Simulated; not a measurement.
# Run report: BH₃O₂, molecular dynamics (part 1 of 4)

BH₃O₂, computed with RKS PBE-D4/def2-SVPD.

It belongs to a series of runs on one base structure; here: dynamics from the start. Figures and captions count atoms from 1; the log counts them from 0 in places.

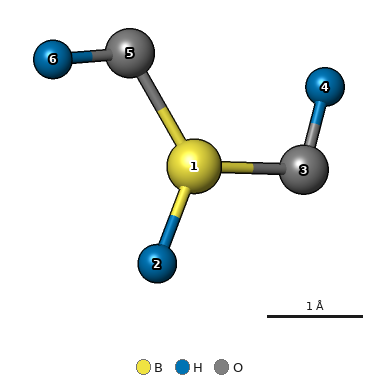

Figure 1. The structure as given in the input (ball-and-stick view, seen at a tilt; atoms are numbered from 1 in the order of the input).

The input
```yaml
crystal:
  periodic: [false, false, false]
  atoms:
    - { symbol: B, position_ang: [0.043617, -0.18306, 0.069202] }
    - { symbol: H, position_ang: [-0.169457, 0.180156, 1.206829] }
    - { symbol: O, position_ang: [1.336215, -0.248731, -0.364165] }
    - { symbol: H, position_ang: [1.399822, -0.552176, -1.288567] }
    - { symbol: O, position_ang: [-0.967447, -0.532259, -0.795056] }
    - { symbol: H, position_ang: [-1.852649, -0.462529, -0.404643] }
basis:
  gaussian: { orbitals: def2-SVPD }
hamiltonian:
  xc: pbe
  dispersion: d4
md:
  timestep: 0.5
  n_steps: 300
  ensemble: nvt_nose_hoover
  temperature: 500.0
  initial_velocities: maxwell_boltzmann
  seed: 315510
  nose_hoover: { tau: 50.0, chain_length: 3 }
```

Run as:
```bash
dft run input.yaml --threads 1 --pin off --max-ram 2048MiB --backend cpu --events-out ev --progress --plain --runs-dir out
```

Output
```
Engine: dft, aarch64-unknown-linux-gnu
Functional definition: PBE
  parameter kappa = 0.804
  parameter beta = 0.06672455060314922
  exchange = pbe_x(kappa = kappa, mu = beta*pi^2/3)
  correlation = pbe_c(beta = beta)
721 factors; their error is unknown
mean field evaluation 1: about -4804.4957 eV, gradient 7.1e1 eV
mean field evaluation 2: about -4771.5902 eV, gradient 1.5e2 eV
mean field evaluation 4: about -4813.2567 eV, gradient 4.7e0 eV
mean field evaluation 8: about -4813.2868 eV, gradient 1.7e-1 eV
mean field -4813.28681702 eV, -176.8850279627 hartree, gradient 6.9e-5 eV, S^2 0.000000; 0 other end points of the search recorded, 0 dependent functions left out
the calculation of the forces begins
reference -4813.28685819 eV, -176.8850294753 hartree; 12, 12 occupied and 78, 78 virtual orbitals, 721 factors
md step     0: t =     0.00 fs  T =   500.0 K  F+E_penalty+E_count = -4813.34161755 eV  E_kin = 0.258520 eV  conserved = -4813.08309756 eV  (24 SCF iters)
these checks for a lower state are left out or cut short: starts, cluster_reference, orbital_swaps, neighbouring_geometries, increment
721 factors; their error is unknown
mean field evaluation 16: about -4813.3069 eV, gradient 4.2e-3 eV
mean field -4813.28293894 eV, -176.8848854456 hartree, gradient 4.4e-6 eV, S^2 0.000000; 0 other end points of the search recorded, 0 dependent functions left out
the calculation of the forces begins
reference -4813.28298018 eV, -176.8848869613 hartree; 12, 12 occupied and 78, 78 virtual orbitals, 721 factors
md step     1: t =     0.50 fs  T =   492.4 K  F+E_penalty+E_count = -4813.33765184 eV  E_kin = 0.254573 eV  conserved = -4813.08307899 eV  (29 SCF iters, 3 dispersion substeps)
[... from here on the SCF iterations and repeated set-up lines of each step are left out, up to the last step ...]
md step     2: t =     1.00 fs  T =   471.3 K  F+E_penalty+E_count = -4813.32665707 eV  E_kin = 0.243679 eV  conserved = -4813.08297937 eV  (29 SCF iters, 3 dispersion substeps)
md step     3: t =     1.50 fs  T =   440.0 K  F+E_penalty+E_count = -4813.31028630 eV  E_kin = 0.227478 eV  conserved = -4813.08281291 eV  (29 SCF iters, 3 dispersion substeps)
md step     4: t =     2.00 fs  T =   403.5 K  F+E_penalty+E_count = -4813.29121353 eV  E_kin = 0.208608 eV  conserved = -4813.08261961 eV  (29 SCF iters, 3 dispersion substeps)
md step     5: t =     2.50 fs  T =   367.6 K  F+E_penalty+E_count = -4813.27249815 eV  E_kin = 0.190071 eV  conserved = -4813.08245598 eV  (29 SCF iters, 3 dispersion substeps)
md step     6: t =     3.00 fs  T =   337.3 K  F+E_penalty+E_count = -4813.25671563 eV  E_kin = 0.174396 eV  conserved = -4813.08237239 eV  (31 SCF iters, 3 dispersion substeps)
md step     7: t =     3.50 fs  T =   315.0 K  F+E_penalty+E_count = -4813.24518745 eV  E_kin = 0.162883 eV  conserved = -4813.08239035 eV  (31 SCF iters, 3 dispersion substeps)
md step     8: t =     4.00 fs  T =   300.3 K  F+E_penalty+E_count = -4813.23765050 eV  E_kin = 0.155287 eV  conserved = -4813.08249251 eV  (30 SCF iters, 3 dispersion substeps)
md step     9: t =     4.50 fs  T =   290.2 K  F+E_penalty+E_count = -4813.23251363 eV  E_kin = 0.150064 eV  conserved = -4813.08263220 eV  (30 SCF iters, 3 dispersion substeps)
md step    10: t =     5.00 fs  T =   280.5 K  F+E_penalty+E_count = -4813.22756160 eV  E_kin = 0.145052 eV  conserved = -4813.08275606 eV  (31 SCF iters, 3 dispersion substeps)
md step    11: t =     5.50 fs  T =   267.4 K  F+E_penalty+E_count = -4813.22077670 eV  E_kin = 0.138272 eV  conserved = -4813.08282484 eV  (31 SCF iters, 3 dispersion substeps)
md step    12: t =     6.00 fs  T =   248.6 K  F+E_penalty+E_count = -4813.21096012 eV  E_kin = 0.128539 eV  conserved = -4813.08282352 eV  (30 SCF iters, 3 dispersion substeps)
md step    13: t =     6.50 fs  T =   223.8 K  F+E_penalty+E_count = -4813.19799150 eV  E_kin = 0.115722 eV  conserved = -4813.08275947 eV  (31 SCF iters, 3 dispersion substeps)
md step    14: t =     7.00 fs  T =   194.7 K  F+E_penalty+E_count = -4813.18274136 eV  E_kin = 0.100667 eV  conserved = -4813.08265432 eV  (31 SCF iters, 3 dispersion substeps)
md step    15: t =     7.50 fs  T =   164.2 K  F+E_penalty+E_count = -4813.16675402 eV  E_kin = 0.084888 eV  conserved = -4813.08253433 eV  (31 SCF iters, 3 dispersion substeps)
md step    16: t =     8.00 fs  T =   135.7 K  F+E_penalty+E_count = -4813.15184285 eV  E_kin = 0.070171 eV  conserved = -4813.08242364 eV  (26 SCF iters, 3 dispersion substeps)
md step    17: t =     8.50 fs  T =   112.6 K  F+E_penalty+E_count = -4813.13970980 eV  E_kin = 0.058201 eV  conserved = -4813.08233987 eV  (31 SCF iters, 3 dispersion substeps)
md step    18: t =     9.00 fs  T =    97.2 K  F+E_penalty+E_count = -4813.13166043 eV  E_kin = 0.050274 eV  conserved = -4813.08229284 eV  (31 SCF iters, 3 dispersion substeps)
md step    19: t =     9.50 fs  T =    91.2 K  F+E_penalty+E_count = -4813.12843929 eV  E_kin = 0.047136 eV  conserved = -4813.08228544 eV  (31 SCF iters, 3 dispersion substeps)
md step    20: t =    10.00 fs  T =    94.6 K  F+E_penalty+E_count = -4813.13017496 eV  E_kin = 0.048925 eV  conserved = -4813.08231583 eV  (31 SCF iters, 3 dispersion substeps)
md step    21: t =    10.50 fs  T =   106.7 K  F+E_penalty+E_count = -4813.13640164 eV  E_kin = 0.055186 eV  conserved = -4813.08237969 eV  (31 SCF iters, 3 dispersion substeps)
md step    22: t =    11.00 fs  T =   125.6 K  F+E_penalty+E_count = -4813.14612473 eV  E_kin = 0.064941 eV  conserved = -4813.08247095 eV  (30 SCF iters, 3 dispersion substeps)
md step    23: t =    11.50 fs  T =   148.5 K  F+E_penalty+E_count = -4813.15791787 eV  E_kin = 0.076780 eV  conserved = -4813.08258115 eV  (31 SCF iters, 3 dispersion substeps)
md step    24: t =    12.00 fs  T =   172.1 K  F+E_penalty+E_count = -4813.17006356 eV  E_kin = 0.089005 eV  conserved = -4813.08269723 eV  (31 SCF iters, 3 dispersion substeps)
md step    25: t =    12.50 fs  T =   193.1 K  F+E_penalty+E_count = -4813.18076493 eV  E_kin = 0.099838 eV  conserved = -4813.08280063 eV  (31 SCF iters, 3 dispersion substeps)
md step    26: t =    13.00 fs  T =   208.3 K  F+E_penalty+E_count = -4813.18844135 eV  E_kin = 0.107718 eV  conserved = -4813.08286860 eV  (31 SCF iters, 3 dispersion substeps)
md step    27: t =    13.50 fs  T =   215.9 K  F+E_penalty+E_count = -4813.19208096 eV  E_kin = 0.111646 eV  conserved = -4813.08287992 eV  (31 SCF iters, 3 dispersion substeps)
md step    28: t =    14.00 fs  T =   215.7 K  F+E_penalty+E_count = -4813.19156298 eV  E_kin = 0.111504 eV  conserved = -4813.08282328 eV  (31 SCF iters, 3 dispersion substeps)
md step    29: t =    14.50 fs  T =   209.3 K  F+E_penalty+E_count = -4813.18781738 eV  E_kin = 0.108203 eV  conserved = -4813.08270664 eV  (31 SCF iters, 3 dispersion substeps)
md step    30: t =    15.00 fs  T =   200.3 K  F+E_penalty+E_count = -4813.18268705 eV  E_kin = 0.103547 eV  conserved = -4813.08256097 eV  (31 SCF iters, 3 dispersion substeps)
md step    31: t =    15.50 fs  T =   192.9 K  F+E_penalty+E_count = -4813.17844315 eV  E_kin = 0.099760 eV  conserved = -4813.08243343 eV  (31 SCF iters, 3 dispersion substeps)
md step    32: t =    16.00 fs  T =   191.0 K  F+E_penalty+E_count = -4813.17706208 eV  E_kin = 0.098777 eV  conserved = -4813.08236968 eV  (30 SCF iters, 3 dispersion substeps)
md step    33: t =    16.50 fs  T =   196.4 K  F+E_penalty+E_count = -4813.17953072 eV  E_kin = 0.101572 eV  conserved = -4813.08239332 eV  (26 SCF iters, 3 dispersion substeps)
md step    34: t =    17.00 fs  T =   208.5 K  F+E_penalty+E_count = -4813.18548570 eV  E_kin = 0.107807 eV  conserved = -4813.08249429 eV  (30 SCF iters, 3 dispersion substeps)
md step    35: t =    17.50 fs  T =   224.3 K  F+E_penalty+E_count = -4813.19335749 eV  E_kin = 0.115960 eV  conserved = -4813.08263418 eV  (30 SCF iters, 3 dispersion substeps)
md step    36: t =    18.00 fs  T =   239.6 K  F+E_penalty+E_count = -4813.20094605 eV  E_kin = 0.123884 eV  conserved = -4813.08276441 eV  (30 SCF iters, 3 dispersion substeps)
md step    37: t =    18.50 fs  T =   250.5 K  F+E_penalty+E_count = -4813.20616236 eV  E_kin = 0.129526 eV  conserved = -4813.08284611 eV  (30 SCF iters, 3 dispersion substeps)
md step    38: t =    19.00 fs  T =   254.4 K  F+E_penalty+E_count = -4813.20763742 eV  E_kin = 0.131523 eV  conserved = -4813.08286178 eV  (30 SCF iters, 3 dispersion substeps)
md step    39: t =    19.50 fs  T =   250.5 K  F+E_penalty+E_count = -4813.20501587 eV  E_kin = 0.129499 eV  conserved = -4813.08281569 eV  (30 SCF iters, 3 dispersion substeps)
md step    40: t =    20.00 fs  T =   239.9 K  F+E_penalty+E_count = -4813.19891477 eV  E_kin = 0.124037 eV  conserved = -4813.08272693 eV  (29 SCF iters, 3 dispersion substeps)
md step    41: t =    20.50 fs  T =   225.2 K  F+E_penalty+E_count = -4813.19064589 eV  E_kin = 0.116412 eV  conserved = -4813.08261975 eV  (29 SCF iters, 3 dispersion substeps)
md step    42: t =    21.00 fs  T =   209.3 K  F+E_penalty+E_count = -4813.18184236 eV  E_kin = 0.108227 eV  conserved = -4813.08251668 eV  (29 SCF iters, 3 dispersion substeps)
md step    43: t =    21.50 fs  T =   195.5 K  F+E_penalty+E_count = -4813.17410485 eV  E_kin = 0.101066 eV  conserved = -4813.08243385 eV  (30 SCF iters, 3 dispersion substeps)
md step    44: t =    22.00 fs  T =   186.1 K  F+E_penalty+E_count = -4813.16873776 eV  E_kin = 0.096232 eV  conserved = -4813.08238035 eV  (30 SCF iters, 3 dispersion substeps)
md step    45: t =    22.50 fs  T =   182.9 K  F+E_penalty+E_count = -4813.16659329 eV  E_kin = 0.094586 eV  conserved = -4813.08235959 eV  (29 SCF iters, 3 dispersion substeps)
md step    46: t =    23.00 fs  T =   186.6 K  F+E_penalty+E_count = -4813.16800928 eV  E_kin = 0.096483 eV  conserved = -4813.08237071 eV  (29 SCF iters, 3 dispersion substeps)
md step    47: t =    23.50 fs  T =   196.8 K  F+E_penalty+E_count = -4813.17281516 eV  E_kin = 0.101774 eV  conserved = -4813.08241044 eV  (31 SCF iters, 3 dispersion substeps)
md step    48: t =    24.00 fs  T =   212.5 K  F+E_penalty+E_count = -4813.18038063 eV  E_kin = 0.109852 eV  conserved = -4813.08247386 eV  (31 SCF iters, 3 dispersion substeps)
md step    49: t =    24.50 fs  T =   231.6 K  F+E_penalty+E_count = -4813.18969567 eV  E_kin = 0.119726 eV  conserved = -4813.08255407 eV  (31 SCF iters, 3 dispersion substeps)
md step    50: t =    25.00 fs  T =   251.7 K  F+E_penalty+E_count = -4813.19948575 eV  E_kin = 0.130142 eV  conserved = -4813.08264104 eV  (31 SCF iters, 3 dispersion substeps)
md step    51: t =    25.50 fs  T =   270.3 K  F+E_penalty+E_count = -4813.20837963 eV  E_kin = 0.139742 eV  conserved = -4813.08272043 eV  (27 SCF iters, 3 dispersion substeps)
md step    52: t =    26.00 fs  T =   284.9 K  F+E_penalty+E_count = -4813.21514583 eV  E_kin = 0.147308 eV  conserved = -4813.08277330 eV  (31 SCF iters, 3 dispersion substeps)
md step    53: t =    26.50 fs  T =   294.1 K  F+E_penalty+E_count = -4813.21899142 eV  E_kin = 0.152052 eV  conserved = -4813.08278022 eV  (31 SCF iters, 3 dispersion substeps)
md step    54: t =    27.00 fs  T =   297.7 K  F+E_penalty+E_count = -4813.21986293 eV  E_kin = 0.153918 eV  conserved = -4813.08272835 eV  (31 SCF iters, 3 dispersion substeps)
md step    55: t =    27.50 fs  T =   297.4 K  F+E_penalty+E_count = -4813.21863390 eV  E_kin = 0.153759 eV  conserved = -4813.08262100 eV  (31 SCF iters, 3 dispersion substeps)
md step    56: t =    28.00 fs  T =   296.5 K  F+E_penalty+E_count = -4813.21703753 eV  E_kin = 0.153278 eV  conserved = -4813.08248379 eV  (30 SCF iters, 3 dispersion substeps)
md step    57: t =    28.50 fs  T =   299.0 K  F+E_penalty+E_count = -4813.21725984 eV  E_kin = 0.154620 eV  conserved = -4813.08236055 eV  (30 SCF iters, 3 dispersion substeps)
md step    58: t =    29.00 fs  T =   308.9 K  F+E_penalty+E_count = -4813.22125797 eV  E_kin = 0.159714 eV  conserved = -4813.08229828 eV  (30 SCF iters, 3 dispersion substeps)
md step    59: t =    29.50 fs  T =   328.0 K  F+E_penalty+E_count = -4813.23003793 eV  E_kin = 0.169567 eV  conserved = -4813.08232568 eV  (30 SCF iters, 3 dispersion substeps)
md step    60: t =    30.00 fs  T =   355.5 K  F+E_penalty+E_count = -4813.24320785 eV  E_kin = 0.183821 eV  conserved = -4813.08243884 eV  (30 SCF iters, 3 dispersion substeps)
md step    61: t =    30.50 fs  T =   388.3 K  F+E_penalty+E_count = -4813.25902169 eV  E_kin = 0.200791 eV  conserved = -4813.08260280 eV  (30 SCF iters, 3 dispersion substeps)
md step    62: t =    31.00 fs  T =   421.5 K  F+E_penalty+E_count = -4813.27489508 eV  E_kin = 0.217950 eV  conserved = -4813.08276802 eV  (30 SCF iters, 3 dispersion substeps)
md step    63: t =    31.50 fs  T =   450.0 K  F+E_penalty+E_count = -4813.28815677 eV  E_kin = 0.232664 eV  conserved = -4813.08289067 eV  (29 SCF iters, 3 dispersion substeps)
md step    64: t =    32.00 fs  T =   469.7 K  F+E_penalty+E_count = -4813.29673228 eV  E_kin = 0.242858 eV  conserved = -4813.08294625 eV  (30 SCF iters, 3 dispersion substeps)
md step    65: t =    32.50 fs  T =   478.5 K  F+E_penalty+E_count = -4813.29954848 eV  E_kin = 0.247423 eV  conserved = -4813.08293200 eV  (30 SCF iters, 3 dispersion substeps)
md step    66: t =    33.00 fs  T =   476.4 K  F+E_penalty+E_count = -4813.29660747 eV  E_kin = 0.246308 eV  conserved = -4813.08286214 eV  (29 SCF iters, 3 dispersion substeps)
md step    67: t =    33.50 fs  T =   464.8 K  F+E_penalty+E_count = -4813.28879838 eV  E_kin = 0.240343 eV  conserved = -4813.08275864 eV  (28 SCF iters, 3 dispersion substeps)
md step    68: t =    34.00 fs  T =   446.6 K  F+E_penalty+E_count = -4813.27756982 eV  E_kin = 0.230922 eV  conserved = -4813.08264506 eV  (31 SCF iters, 3 dispersion substeps)
md step    69: t =    34.50 fs  T =   424.8 K  F+E_penalty+E_count = -4813.26457004 eV  E_kin = 0.219657 eV  conserved = -4813.08254131 eV  (27 SCF iters, 3 dispersion substeps)
md step    70: t =    35.00 fs  T =   402.4 K  F+E_penalty+E_count = -4813.25133415 eV  E_kin = 0.208062 eV  conserved = -4813.08246132 eV  (29 SCF iters, 3 dispersion substeps)
md step    71: t =    35.50 fs  T =   381.7 K  F+E_penalty+E_count = -4813.23906007 eV  E_kin = 0.197329 eV  conserved = -4813.08241245 eV  (29 SCF iters, 3 dispersion substeps)
md step    72: t =    36.00 fs  T =   364.0 K  F+E_penalty+E_count = -4813.22848460 eV  E_kin = 0.188202 eV  conserved = -4813.08239647 eV  (30 SCF iters, 3 dispersion substeps)
md step    73: t =    36.50 fs  T =   349.9 K  F+E_penalty+E_count = -4813.21984632 eV  E_kin = 0.180936 eV  conserved = -4813.08241136 eV  (30 SCF iters, 3 dispersion substeps)
md step    74: t =    37.00 fs  T =   339.1 K  F+E_penalty+E_count = -4813.21290844 eV  E_kin = 0.175311 eV  conserved = -4813.08245309 eV  (30 SCF iters, 3 dispersion substeps)
md step    75: t =    37.50 fs  T =   330.1 K  F+E_penalty+E_count = -4813.20701813 eV  E_kin = 0.170689 eV  conserved = -4813.08251566 eV  (30 SCF iters, 3 dispersion substeps)
md step    76: t =    38.00 fs  T =   321.3 K  F+E_penalty+E_count = -4813.20119969 eV  E_kin = 0.166107 eV  conserved = -4813.08259001 eV  (30 SCF iters, 3 dispersion substeps)
md step    77: t =    38.50 fs  T =   310.3 K  F+E_penalty+E_count = -4813.19430011 eV  E_kin = 0.160423 eV  conserved = -4813.08266215 eV  (31 SCF iters, 3 dispersion substeps)
md step    78: t =    39.00 fs  T =   295.0 K  F+E_penalty+E_count = -4813.18521395 eV  E_kin = 0.152536 eV  conserved = -4813.08271255 eV  (31 SCF iters, 3 dispersion substeps)
md step    79: t =    39.50 fs  T =   274.1 K  F+E_penalty+E_count = -4813.17319115 eV  E_kin = 0.141698 eV  conserved = -4813.08271879 eV  (31 SCF iters, 3 dispersion substeps)
md step    80: t =    40.00 fs  T =   247.3 K  F+E_penalty+E_count = -4813.15817926 eV  E_kin = 0.127848 eV  conserved = -4813.08266354 eV  (30 SCF iters, 3 dispersion substeps)
md step    81: t =    40.50 fs  T =   216.4 K  F+E_penalty+E_count = -4813.14108330 eV  E_kin = 0.111870 eV  conserved = -4813.08254430 eV  (31 SCF iters, 3 dispersion substeps)
md step    82: t =    41.00 fs  T =   184.9 K  F+E_penalty+E_count = -4813.12379068 eV  E_kin = 0.095619 eV  conserved = -4813.08238178 eV  (31 SCF iters, 3 dispersion substeps)
md step    83: t =    41.50 fs  T =   157.8 K  F+E_penalty+E_count = -4813.10884082 eV  E_kin = 0.081595 eV  conserved = -4813.08221962 eV  (31 SCF iters, 3 dispersion substeps)
md step    84: t =    42.00 fs  T =   139.8 K  F+E_penalty+E_count = -4813.09875230 eV  E_kin = 0.072292 eV  conserved = -4813.08211087 eV  (31 SCF iters, 3 dispersion substeps)
md step    85: t =    42.50 fs  T =   134.2 K  F+E_penalty+E_count = -4813.09521218 eV  E_kin = 0.069401 eV  conserved = -4813.08209554 eV  (30 SCF iters, 3 dispersion substeps)
```

Cost: the PBE-D4/def2-SVPD dynamics run behind this (6 atoms in its input) took 8 min of wall time on one thread of Arm Neoverse V1, with a peak memory of 0.13 GiB. The host was shared with other jobs. The program was a development build.
